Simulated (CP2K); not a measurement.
# TaF5 (SMILES F[Ta](F)(F)(F)F): revPBE-D3(BJ)/TZV2P-MOLOPT-PBE-GTH (core potential)

Aim: the energy change on altering one bond length of TaF5 at revPBE-D3(BJ)/TZV2P-MOLOPT-PBE-GTH (core potential), from 2 runs. 

The calculation is run with CP2K 2026.2.

## Step 1: Starting point

TaF5 has 6 atoms, charge 0, and is taken as a singlet. As SMILES, `F[Ta](F)(F)(F)F`. The shape is that of a PBE0-D4/def2-TZVP optimisation.

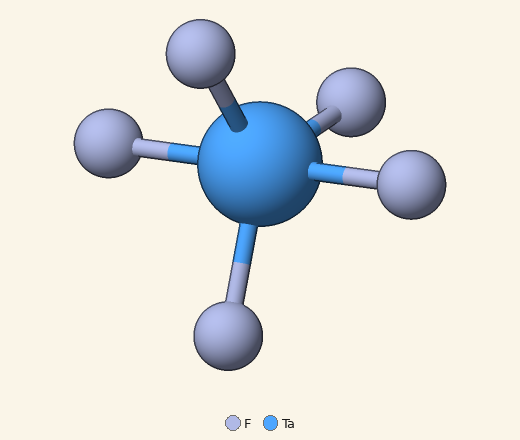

Viewed from a chosen angle; fluorine light blue, tantalum blue.

## Step 2: The energy at revPBE-D3(BJ)/TZV2P-MOLOPT-PBE-GTH (core potential)

Input file job.inp:

```
&FORCE_EVAL
    METHOD QUICKSTEP
    &DFT
        BASIS_SET_FILE_NAME BASIS_MOLOPT_UZH
        POTENTIAL_FILE_NAME POTENTIAL_UZH
        &QS
            METHOD GPW
            EPS_DEFAULT 1.0E-10
        &END QS
        &MGRID
            CUTOFF 400
            REL_CUTOFF 50
            NGRIDS 4
        &END MGRID
        # no periodic images
        &POISSON
            PERIODIC NONE
            POISSON_SOLVER MULTIPOLE
        &END POISSON
        &SCF
            SCF_GUESS ATOMIC
            EPS_SCF 1.0E-06
            MAX_SCF 30
            &OT
                MINIMIZER CG
                PRECONDITIONER FULL_SINGLE_INVERSE
            &END OT
            &OUTER_SCF
                EPS_SCF 1.0E-06
                MAX_SCF 10
            &END OUTER_SCF
        &END SCF
        &XC
            &XC_FUNCTIONAL
                &PBE
                    PARAMETRIZATION REVPBE
                &END PBE
            &END XC_FUNCTIONAL
            &VDW_POTENTIAL
                POTENTIAL_TYPE PAIR_POTENTIAL
                &PAIR_POTENTIAL
                    TYPE DFTD3(BJ)
                    PARAMETER_FILE_NAME dftd3.dat
                    REFERENCE_FUNCTIONAL revPBE
                    R_CUTOFF 15
                &END PAIR_POTENTIAL
            &END VDW_POTENTIAL
        &END XC
        &PRINT
            &MOMENTS
                PERIODIC F
                REFERENCE COM
                MAX_MOMENT 1
            &END MOMENTS
            &MO_CUBES
                NLUMO 5
                NHOMO -1
                WRITE_CUBE F
            &END MO_CUBES
            &HIRSHFELD OFF
            &END HIRSHFELD
        &END PRINT
    &END DFT
    # structure
    &SUBSYS
        &CELL
            ABC 9.6 9.6 9.7
            PERIODIC NONE
        &END CELL
        &COORD
            F     -1.030170    -1.289830     0.890600
            Ta     0.000080    -0.000050     0.000020
            F      1.542230    -0.861760     0.535750
            F     -0.806180    -0.458120    -1.596180
            F      1.030090     1.290020    -0.890420
            F     -0.736030     1.319740     1.060250
        &END COORD
        &TOPOLOGY
            &CENTER_COORDINATES
            &END CENTER_COORDINATES
        &END TOPOLOGY
        &KIND F
            BASIS_SET TZV2P-MOLOPT-PBE-GTH-q7
            POTENTIAL GTH-PBE-q7
        &END KIND
        &KIND Ta
            BASIS_SET TZV2P-MOLOPT-PBE-GTH-q13
            POTENTIAL GTH-PBE-q13
        &END KIND
    &END SUBSYS
&END FORCE_EVAL

&GLOBAL
    PROJECT job
    RUN_TYPE ENERGY
    PRINT_LEVEL MEDIUM
&END GLOBAL
```

Run with:

```bash
$ OMP_NUM_THREADS=1 cp2k.psmp -i job.inp > job.out 2>&1
```

Standard output:

```text
CP2K| version string:                                       CP2K version 2026.2
[...]
 GLOBAL| Method name                                                        CP2K
[...]
 GLOBAL| Run type                                                         ENERGY
[...]
 DFT| Spin restricted Kohn-Sham (RKS) calculation                            RKS
 DFT| Multiplicity                                                             1
[...]
 DFT| Charge                                                                   0
[...]
 FUNCTIONAL| PBE:
[...]
 QS| Method:                                                                 GPW
[...]
 QS| Density cutoff [a.u.]:                                                200.0
[...]
 QS| Relative density cutoff [a.u.]:                                        25.0
[...]
                             - Atoms:                                          6
[...]
                             - Spherical basis functions:                    187
[...]
 Number of electrons:                                                         48
[...]
     1 OT CG       0.80E-01    1.8     0.11371548      -176.4313715080 -1.76E+02
[...]
     4 OT CG       0.80E-01    2.0     0.00000090      -179.8358506024 -6.06E-10
  *** SCF run converged in     4 steps ***
[...]
  Overlap energy of the core charge distribution:               0.00000037620421
  Self energy of the core charge distribution:               -408.40286599432926
  Core Hamiltonian energy:                                    109.25852027685232
  Hartree energy:                                             149.61862029336172
  Exchange-correlation energy:                                -30.30230544903691
  Dispersion energy:                                           -0.00782010549833
  Total energy:                                              -179.83585060244627
[...]
                     Mulliken Population Analysis
 #  Atom  Element  Kind  Atomic population                           Net charge
       1     F        1          7.406670                             -0.406670
       2     Ta       2         11.043194                              1.956806
       3     F        1          7.381329                             -0.381329
       4     F        1          7.381318                             -0.381318
       5     F        1          7.405925                             -0.405925
       6     F        1          7.381564                             -0.381564
 # Total charge                             48.000000                 -0.000000
[...]
  Dipole moment [Debye]
    X= -0.2795107E-03 Y=  0.4017475E-04 Z= -0.2894933E-02  Total=      0.0029087
[...]
 HOMO - LUMO gap [eV] :    6.909587
 ENERGY| Total FORCE_EVAL ( QS ) energy [hartree]           -179.835850602446271
[...]
```

Run time: 2.1 min. Hardware: 1 thread of Intel Xeon at 2.70GHz, shared host; peak memory 0.79 GiB.

## Step 3: The distorted shape at the same level

Input file run.inp:

```
&GLOBAL
   PROJECT_NAME run
   RUN_TYPE ENERGY
   PRINT_LEVEL MEDIUM
&END GLOBAL
&FORCE_EVAL
   METHOD QS
   &DFT
      BASIS_SET_FILE_NAME BASIS_MOLOPT_UZH
      POTENTIAL_FILE_NAME POTENTIAL_UZH
      CHARGE 0
      MULTIPLICITY 1
      &QS
         METHOD GPW
         EPS_DEFAULT 1.0E-10
      &END QS
      &MGRID
         CUTOFF 400
         REL_CUTOFF 50
         NGRIDS 4
      &END MGRID
      &POISSON
         PERIODIC NONE
         POISSON_SOLVER MULTIPOLE
      &END POISSON
      &SCF
         SCF_GUESS ATOMIC
         EPS_SCF 1.0E-06
         MAX_SCF 30
         &OT ON
            MINIMIZER DIIS
            PRECONDITIONER FULL_ALL
         &END OT
         &OUTER_SCF
            EPS_SCF 1.0E-06
            MAX_SCF 10
         &END OUTER_SCF
      &END SCF
      &XC
         &XC_FUNCTIONAL
            &PBE
               PARAMETRIZATION REVPBE
            &END PBE
         &END XC_FUNCTIONAL
         &VDW_POTENTIAL
            POTENTIAL_TYPE PAIR_POTENTIAL
            &PAIR_POTENTIAL
               TYPE DFTD3(BJ)
               PARAMETER_FILE_NAME dftd3.dat
               REFERENCE_FUNCTIONAL revPBE
               R_CUTOFF 15
            &END PAIR_POTENTIAL
         &END VDW_POTENTIAL
      &END XC
      &PRINT
         &MOMENTS
            PERIODIC F
            REFERENCE COM
            MAX_MOMENT 1
         &END MOMENTS
         &MO_CUBES
            NLUMO 3
            NHOMO -1
            WRITE_CUBE F
         &END MO_CUBES
         &HIRSHFELD OFF
         &END HIRSHFELD
      &END PRINT
   &END DFT
   &SUBSYS
      &CELL
         ABC [angstrom] 10 9.6 10.9
         PERIODIC NONE
      &END CELL
      &COORD
         F      3.924306     3.495215     7.247041
         Ta     4.954556     4.784995     6.356461
         F      6.496706     3.923285     6.892190
         F      3.503294     3.960472     3.483310
         F      5.984566     6.075065     5.466020
         F      4.218446     6.104785     7.416690
      &END COORD
      &KIND F
         BASIS_SET TZV2P-MOLOPT-PBE-GTH-q7
         POTENTIAL GTH-PBE-q7
      &END KIND
      &KIND Ta
         BASIS_SET TZV2P-MOLOPT-PBE-GTH-q13
         POTENTIAL GTH-PBE-q13
      &END KIND
   &END SUBSYS
&END FORCE_EVAL
```

Run with:

```bash
$ OMP_NUM_THREADS=1 cp2k.psmp run.inp > run.out
```

Standard output:

```text
CP2K| version string:                                       CP2K version 2026.2
[...]
 GLOBAL| Method name                                                        CP2K
[...]
 GLOBAL| Run type                                                         ENERGY
[...]
 DFT| Spin restricted Kohn-Sham (RKS) calculation                            RKS
 DFT| Multiplicity                                                             1
[...]
 DFT| Charge                                                                   0
[...]
 FUNCTIONAL| PBE:
[...]
 QS| Method:                                                                 GPW
[...]
 QS| Density cutoff [a.u.]:                                                200.0
[...]
 QS| Relative density cutoff [a.u.]:                                        25.0
[...]
                             - Atoms:                                          6
[...]
                             - Spherical basis functions:                    187
[...]
 Number of electrons:                                                         48
[...]
     1 OT DIIS     0.15E+00    3.4     0.09712516      -176.5486485049 -1.77E+02
[...]
     8 OT DIIS     0.15E+00    3.2     0.00000052      -179.6551265670 -8.26E-10
  *** SCF run converged in     8 steps ***
[...]
  Overlap energy of the core charge distribution:               0.00000028448935
  Self energy of the core charge distribution:               -408.40286599432926
  Core Hamiltonian energy:                                    108.70280260216525
  Hartree energy:                                             150.15937592321089
  Exchange-correlation energy:                                -30.10752129958722
  Dispersion energy:                                           -0.00691808295795
  Total energy:                                              -179.65512656700889
[...]
                     Mulliken Population Analysis
 #  Atom  Element  Kind  Atomic population                           Net charge
       1     F        1          7.372959                             -0.372959
       2     Ta       2         11.079143                              1.920857
       3     F        1          7.331891                             -0.331891
       4     F        1          7.512501                             -0.512501
       5     F        1          7.371678                             -0.371678
       6     F        1          7.331828                             -0.331828
 # Total charge                             48.000000                  0.000000
[...]
  Dipole moment [Debye]
    X=  0.2435138E+01 Y=  0.1377688E+01 Z=  0.4800729E+01  Total=      5.5565200
[...]
 HOMO - LUMO gap [eV] :    0.601135
 ENERGY| Total FORCE_EVAL ( QS ) energy [hartree]           -179.655126567008892
[...]
```

Wall time 2.1 min (1 thread of Intel Xeon at 2.70GHz, shared host); peak memory 0.88 GiB.

## Step 4: What came out

At revPBE-D3(BJ)/TZV2P-MOLOPT-PBE-GTH (core potential):

```
                                                          quantity          value
                                         first shape: total energy  -179.83585 Eh
                                        first shape: dipole moment         0.00 D
                                          first shape: HOMO energy      -10.09 eV
                                          first shape: LUMO energy       -3.18 eV
                                        first shape: HOMO–LUMO gap        6.91 eV
                                    first shape: dispersion energy  -20.53 kJ/mol
                                     distorted shape: total energy  -179.65513 Eh
                                    distorted shape: dipole moment         5.56 D
                                      distorted shape: HOMO energy       -6.51 eV
                                      distorted shape: LUMO energy       -5.90 eV
                                    distorted shape: HOMO–LUMO gap        0.60 eV
                                distorted shape: dispersion energy  -18.16 kJ/mol
energy change with the Ta2–F4 bond stretched from 1.846 to 3.323 Å       4.918 eV
```

In words: One bond (distorted shape) is far stretched, which a spin-restricted single reference describes badly; a broken-symmetry solution may lie lower. With the Ta2–F4 bond stretched from 1.846 to 3.323 Å the energy rises by 4.92 eV (113 kcal/mol). The first shape isn't relaxed at this level, so the change isn't measured from a minimum. A restricted reference can't describe the breaking bond well at this length.
